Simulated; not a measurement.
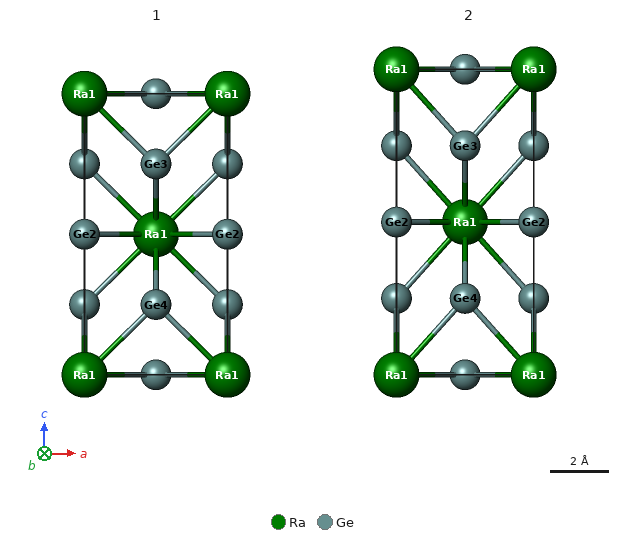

Two geometries of a crystal of RaGe$_{3}$ (built on the TiAl3 type) (coarse preliminary run), drawn at one scale. One is the start of a relaxation, the other its converged end. The picture is a ball-and-stick view of the conventional cell (2 times the calculation's cell), seen along the b axis. Lengths and directions refer to the drawn axes.

Computed with DFT PBEsol, scalar-relativistic, plane waves, PAW. Set-up: plane-wave cutoff 600 eV; k-point mesh 6 × 6 × 6; occupations gaussian; smearing width 0.05 eV; no spin polarisation; cell relaxed at fixed volume; force threshold 0.04 eV/Å; at most 40 steps.

### Which of the two is the end point?

Structure 1 is the relaxed one. No atom moves by more than 0.005 Å relative to the cell. The drawn cell changes at constant volume: a = b 4.751 → 4.953 Å (+4.3 %), c 10.583 → 9.738 Å (−8.0 %). Some distances before and after: Ra1–Ge2 3.360 → 3.503 Å, Ra1–Ge3 3.556 → 3.473 Å. Bond angles that change, for instance: Ra1–Ge3–Ra1 83.8° → 91.0°, Ra1–Ge3–Ra1 123.6° → 119.4°. The space group stays I4/mmm (No. 139). After 2 accepted moves (3 points after the start) the energy has fallen by 0.128 eV per cell of the calculation. All forces vanish by symmetry, so only the cell relaxes. Pressure: −5.08 GPa at the start and −5.42 GPa at the end. The SCF was repeated once at an unchanged geometry on a basis and grid sized afresh for the cell, which shifted the energy by less than 0.05 meV per cell of the calculation at most. The run took about 50 core-seconds on a shared host.
